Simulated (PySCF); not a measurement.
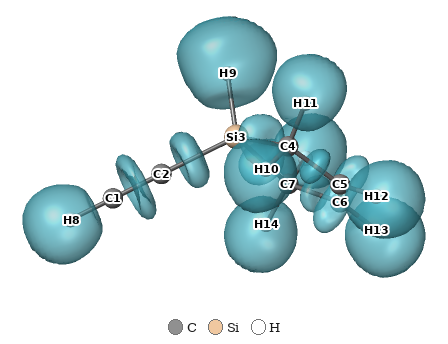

*C₆H₈Si (SMILES C#C[SiH]1CC=CC1). Isosurface of the ELF at 0.85 (cyan), seen from one side. Only the valence region is drawn (cores and ρ < 0.01 e/Å³ removed).*

Geometry: GFN2-xTB.

These are results of PySCF 2.14.0, PBE0/pcSseg-1, SCF density, gas phase, non-relativistic, not measurements.

```xyz
15

C     3.2758   -0.7371   -0.1690
C     2.1463   -0.4686   -0.4820
Si    0.4039   -0.0557   -0.9529
C    -0.8510   -1.2302   -0.1190
C    -1.6419   -0.3348    0.7886
C    -1.3506    0.9535    0.8354
C    -0.2376    1.4832   -0.0202
H     4.2645   -0.9720    0.1049
H     0.2917    0.0256   -2.4150
H    -0.3772   -2.0247    0.4606
H    -1.5182   -1.7241   -0.8279
H    -2.4310   -0.7750    1.3825
H    -1.8838    1.6468    1.4710
H     0.5203    1.9582    0.6056
H    -0.6156    2.2628   -0.6844
```

Q: What do the ELF domains correspond to?

A: The ELF exceeds this value in four regions between bonded C–C atoms (shared pairs), three regions between bonded C–Si atoms (shared pairs) and eight regions around hydrogen nuclei. Along the contacts the grid gives the following. C–C (1.20 Å): the ELF peaks at about 0.85 between the atoms; a short, multiple covalent bond. C–Si (1.85 Å): the ELF peaks at about 0.95 between the atoms: localised, covalent bonding.

Time and hardware: the PBE0/pcSseg-1 NMR shielding run behind this (15 atoms in its input) took 83 s (wall time) on one thread of Intel Xeon at 2.5 GHz, with a peak memory of 0.74 GiB. The host was shared with other jobs, which can slow a run.
